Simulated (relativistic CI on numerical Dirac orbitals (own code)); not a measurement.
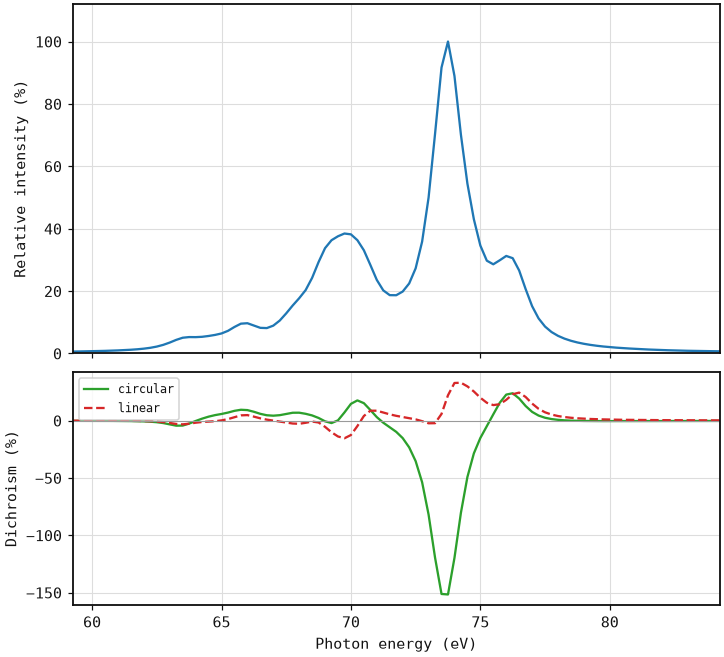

M₂,₃ X-ray absorption of Ni⁴⁺ (nickel, Z = 28), [Ar] 3d⁶, in a field of D3d symmetry with 10Dq = 22,200, Dσ = −550, Dτ = −180 cm⁻¹. Multiplet model: relativistic Dirac–Coulomb–Breit theory, one configuration a step, Slater integrals scaled by 0.9, 300 K, Voigt broadening (Lorentzian 1.2 eV, Gaussian 0.3 eV full widths), computed with a radial Dirac CI code. Dichroism is for the ground state at zero temperature, magnetised by an exchange field of 10 meV on Sz (linear: z less the mean of x and y).

Describe the spectrum.

The main maxima lie at 65.9 eV (10), 69.8 eV (38), 73.7 eV (100) and 76.0 eV (31), heights in % of the largest; the centroid is at 72.3 eV. The ground state has S = 2.00. The circular dichroism (Δm = −1 less Δm = +1) is largest at 73.8 eV, −152 % of the isotropic maximum. The magnetised ground state has ⟨Lz⟩ = −1.10 and ⟨Sz⟩ = −1.98.

Note: free-ion energies, so absolute edge positions are off by a few eV from solids; core and valence shell share one n, so the strongest features autoionise and are far broader and can lie several eV off in experiment.
